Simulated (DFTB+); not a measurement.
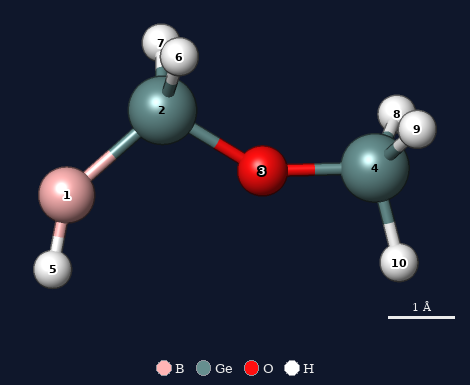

Figure 1. The input geometry (ball-and-stick view, seen on its broad side; atoms are numbered from 1 in the order of the input). Sticks mark near contacts.

# Run report: Ge$_{2}$BH$_{6}$O, energy and gradient calculation

Ge$_{2}$BH$_{6}$O, multiplicity 2, computed with GFN2-xTB, R-SCC, dispersion built in (DFTB+ 25.1).

The geometry comes from this level: GFN2-xTB.

### The input (dftb_in.hsd)
```
# GFN2-XTB energy and gradient
Geometry = GenFormat {
  <<< "mol.gen"
}

Hamiltonian = xTB {
  Method = "GFN2-xTB"
  MaxSCCIterations = 100
  Mixer = Anderson {}
  Filling = Fermi {
    Temperature [Kelvin] = 300
  }
  SpinPolarisation = Colinear {
    UnpairedElectrons = 1
  }
  SpinConstants = {
    ShellResolvedSpin = No
    B = 0.0
    Ge = 0.0
    O = 0.0
    H = 0.0
  }
}

Analysis = {
  PrintForces = Yes
}

Options = {
  WriteResultsTag = Yes
}

InputVersion = 25.1
```

### File mol.gen
```
10 C
B Ge O H
   1  1     -1.597010      1.788530     -1.521730
   2  2      0.119580      1.000430     -1.048580
   3  3     -0.181790     -0.203340      0.253330
   4  2      0.475800     -1.386950      1.322750
   5  4     -2.717000      1.760150     -1.243280
   6  4      1.172940      1.923360     -0.479150
   7  4      0.851500      0.224870     -2.120210
   8  4      1.137010     -2.476660      0.526830
   9  4      1.464020     -0.735380      2.247370
  10  4     -0.725050     -1.895010      2.062670
```

Machine: 1 thread of AMD EPYC (Zen 3), 32 GiB of memory available, shared host.

Run as:
```bash
dftb+ > output.log
```

### Log
```
|  DFTB+ development version (commit: a23bfb2)

Reading input file 'dftb_in.hsd'
Parser version: 14

--------------------------------------------------------------------------------

Processed input in HSD format written to 'dftb_pin.hsd'

Starting initialization...
--------------------------------------------------------------------------------
OpenMP threads:              1
Chosen random seed:          641860251
Current stacksize:           unlimited
Mode:                        Static calculation
Self consistent charges:     Yes
SCC-tolerance:                 0.100000E-04
Max. scc iterations:                    100
Shell resolved Hubbard:      Yes
Spin polarisation:           Yes
Nr. of up electrons:            12.000000
Nr. of down electrons:          11.000000
Periodic boundaries:         No
Electronic solver:           Relatively robust
Mixer:                       Anderson mixer
Mixing parameter:                  0.050000
Nr. of chrg. vectors to mix:              4
Max. SCC-cycles:                        100
tblite library version:      0.3.0
-> parametrization:          GFN2-xTB
-> repulsion:                Yes
-> dispersion:               Yes
-> halogen bonding:          No
-> electrostatics:           Yes
   -> isotropic:             Yes
   -> anisotropic:           Yes
   -> third-order:           Yes
Electronic temperature:              0.950045E-03 H      0.258520E-01 eV
Initial charges:             Set automatically (system chrg:   0.000E+00)
Included shells:             B:  s, p
                            Ge:  s, p, d
                             O:  s, p
                             H:  s
Spin coupling constants:     B   1(s)-1(s):   0.000000E+00
                             B   1(s)-2(p):   0.000000E+00
                             B   2(p)-1(s):   0.000000E+00
                             B   2(p)-2(p):   0.000000E+00
                             Ge  1(s)-1(s):   0.000000E+00
                             Ge  1(s)-2(p):   0.000000E+00
                             Ge  1(s)-3(d):   0.000000E+00
                             Ge  2(p)-1(s):   0.000000E+00
                             Ge  2(p)-2(p):   0.000000E+00
                             Ge  2(p)-3(d):   0.000000E+00
                             Ge  3(d)-1(s):   0.000000E+00
                             Ge  3(d)-2(p):   0.000000E+00
                             Ge  3(d)-3(d):   0.000000E+00
                             O   1(s)-1(s):   0.000000E+00
                             O   1(s)-2(p):   0.000000E+00
                             O   2(p)-1(s):   0.000000E+00
                             O   2(p)-2(p):   0.000000E+00
                             H   1(s)-1(s):   0.000000E+00
Extra options:
                             Mulliken analysis
                             Force calculation
Force type                   original

--------------------------------------------------------------------------------

***  Geometry step: 0

 iSCC Total electronic   Diff electronic      SCC error
    1   -0.12018364E+02    0.00000000E+00    0.18024020E+01
    2   -0.68935713E+01   -0.12018364E+02    0.21391242E+01
    3   -0.71660948E+01    0.51247928E+01    0.20813410E+01
    4   -0.12027766E+02   -0.27252348E+00    0.11255125E+01
    5   -0.12060266E+02   -0.48616707E+01    0.94424655E+00
    6   -0.12058479E+02   -0.32500056E-01    0.59255681E+00
    7   -0.12139272E+02    0.17865272E-02    0.27797382E+00
    8   -0.12160532E+02   -0.80792516E-01    0.23121399E+00
    9   -0.12165326E+02   -0.21260614E-01    0.19959703E+00
   10   -0.12168134E+02   -0.47936406E-02    0.15790840E+00
   11   -0.12173717E+02   -0.28085496E-02    0.10257838E+00
   12   -0.12175987E+02   -0.55828113E-02    0.90699505E-01
   13   -0.12177692E+02   -0.22696958E-02    0.10335631E+00
   14   -0.12177644E+02   -0.17047499E-02    0.10576164E+00
   15   -0.12177567E+02    0.47591239E-04    0.10209931E+00
   16   -0.12177488E+02    0.76829395E-04    0.10084725E+00
   17   -0.12177750E+02    0.79366146E-04    0.11373519E+00
   18   -0.12177857E+02   -0.26247404E-03    0.10490235E+00
   19   -0.12178336E+02   -0.10678954E-03    0.11093117E+00
   20   -0.12178652E+02   -0.47848621E-03    0.11442776E+00
   21   -0.12178981E+02   -0.31686968E-03    0.11632251E+00
   22   -0.12178944E+02   -0.32877845E-03    0.12641895E+00
   23   -0.12179074E+02    0.37465450E-04    0.11420254E+00
   24   -0.12179595E+02   -0.12990519E-03    0.11094683E+00
   25   -0.12180056E+02   -0.52137851E-03    0.93413148E-01
   26   -0.12180034E+02   -0.46102765E-03    0.68554612E-01
   27   -0.12180158E+02    0.22164241E-04    0.39616840E-01
   28   -0.12180148E+02   -0.12359766E-03    0.37442329E-01
   29   -0.12179881E+02    0.93650530E-05    0.12449138E-01
   30   -0.12179886E+02    0.26712756E-03    0.12230911E-01
   31   -0.12179880E+02   -0.53963544E-05    0.11683954E-01
   32   -0.12179879E+02    0.62599373E-05    0.11890390E-01
   33   -0.12179874E+02    0.12166828E-05    0.12458681E-01
   34   -0.12179847E+02    0.46826006E-05    0.12428057E-01
   35   -0.12179845E+02    0.27270499E-04    0.12477845E-01
   36   -0.12179840E+02    0.19334777E-05    0.12374054E-01
   37   -0.12179847E+02    0.51585786E-05    0.72566254E-02
   38   -0.12179845E+02   -0.69283724E-05    0.63649161E-02
   39   -0.12179838E+02    0.14000103E-05    0.26852430E-02
   40   -0.12179839E+02    0.72232808E-05    0.23582242E-02
   41   -0.12179840E+02   -0.42663487E-06    0.17263168E-02
   42   -0.12179843E+02   -0.17058149E-05    0.14671983E-02
   43   -0.12179845E+02   -0.29627605E-05    0.13489547E-02
   44   -0.12179849E+02   -0.13373491E-05    0.10302804E-02
   45   -0.12179851E+02   -0.38678744E-05    0.10272223E-02
   46   -0.12179852E+02   -0.26231897E-05    0.10077878E-02
   47   -0.12179859E+02   -0.12361227E-05    0.71743676E-03
   48   -0.12179860E+02   -0.67647837E-05    0.64395865E-03
   49   -0.12179862E+02   -0.88974211E-06    0.46918468E-03
   50   -0.12179862E+02   -0.14953930E-05    0.41510896E-03
   51   -0.12179862E+02   -0.41823787E-06    0.35118388E-03
   52   -0.12179862E+02   -0.23337605E-06    0.22520315E-03
   53   -0.12179862E+02   -0.25679268E-06    0.17873670E-03
   54   -0.12179862E+02    0.29093556E-07    0.11863493E-03
   55   -0.12179862E+02    0.14038815E-06    0.77931719E-04
   56   -0.12179862E+02    0.20568470E-07    0.73755138E-04
   57   -0.12179862E+02    0.23944470E-07    0.45655254E-04
   58   -0.12179862E+02    0.25044590E-06    0.43645206E-04
   59   -0.12179862E+02    0.33744342E-07    0.33510794E-04
   60   -0.12179861E+02    0.24174796E-06    0.34662732E-04
   61   -0.12179861E+02    0.23350254E-06    0.31227348E-04
   62   -0.12179861E+02    0.17240287E-06    0.15960151E-04
   63   -0.12179861E+02    0.12036970E-06    0.17785250E-04
   64   -0.12179861E+02    0.26079253E-07    0.19138921E-04
   65   -0.12179861E+02    0.25184889E-07    0.83351010E-05

Total Energy:                      -12.1252810503 H         -329.9457 eV
Extrapolated to 0K:                -12.1252848751 H         -329.9458 eV
Total Mermin free energy:          -12.1252886999 H         -329.9459 eV
Force related energy:              -12.1252886999 H         -329.9459 eV

--------------------------------------------------------------------------------
--------------------------------------------------------------------------------
SCC                                    +       0.12 ( 96.3%)       0.18 ( 97.9%)
--------------------------------------------------------------------------------
Missing                                +       0.00 (  3.7%)       0.00 (  2.1%)
Total                                  =       0.13 (100.0%)       0.19 (100.0%)
--------------------------------------------------------------------------------
```

### Summary

| quantity | value |
| --- | --- |
| outcome | converged |
| Mermin free energy | −12.125289 hartree |
| basis functions | 32 |
| largest force | 0.028 eV/Å |
| dipole moment | 1.63 D |
| peak memory | 0.071 GiB |

### Remarks

Settings noted for this run: mixer. Further notes kept with the run: no spin polarisation.

Timing: the DFTB+ run behind this (10 atoms in its input) took 0.24 s (wall time) on one thread of AMD EPYC 7R43 (Zen 3). The machine was shared with other jobs.
